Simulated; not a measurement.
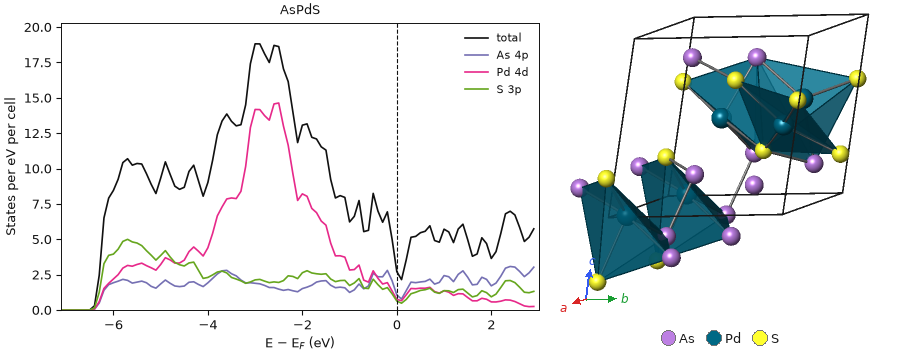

Density of states of AsPdS (amorphous cell), 12 atoms in the cell, beside the structure. Level of theory: DFT PBE, scalar-relativistic, plane waves, PAW, no spin polarisation, 5×5×6 k mesh, Gaussian smearing of 0.1 eV. Energies are counted from the Fermi level. The partial curves are projected on Löwdin-orthogonalised atomic shells.

It is a metal. The density of states at the Fermi level isn't well fixed here: it changes fast, and within 0.3 eV it runs from 2.1 to 6.9 per eV and cell. By projected weight, the states within 0.3 eV of the Fermi level are As 4p (40 %), Pd 4d (30 %) and S 3p (25 %). Over the range shown, the centre of the Pd 4d weight lies 2.7 eV below the Fermi level, and about 90 % of the shell is filled.

The PBE single point behind this (12 atoms in its input) needed 2 min of wall time on 2 threads of Arm Neoverse V2. The host was shared, so the time is rough. The program was a development build.
